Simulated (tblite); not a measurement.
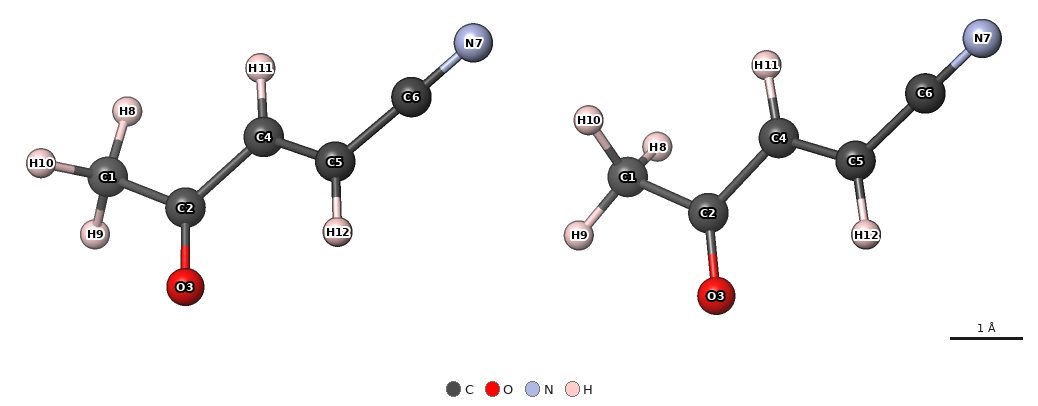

Two geometries of C₅H₅NO, drawn at one scale. One is the start of a relaxation, the other its converged end. The picture is a ball-and-stick view, seen at a tilt.

All numbers below come from GFN2-xTB geometry optimisation, gas phase (tblite 0.8.0). 

> Which geometry has the lower energy?

The right one is the relaxed one. H10 moves most after the best rigid fit: 0.72 Å. By element the largest moves are H 0.72 Å, O 0.34 Å, N 0.23 Å, C 0.11 Å. Among the contacts that change: C2–O3 1.236 → 1.208 Å, C6–N7 1.166 → 1.147 Å, C1–C2 1.489 → 1.504 Å, C1–H10 1.103 → 1.089 Å. Among the angles between lasting bonds that change: C1–C2–C4 117.1° → 114.3°, C4–C5–C6 120.9° → 123.4°, C2–C1–H8 111.8° → 109.5°. Groups turn about C1–C2 by about 50°. Over 60 geometry steps the energy falls by 0.111 eV.

Cost: the GFN2-xTB geometry optimisation behind this (12 atoms in its input) took 0.28 s of wall time on one thread of Arm Neoverse V1, with a peak memory of 0.18 GiB. The host was shared with other jobs.
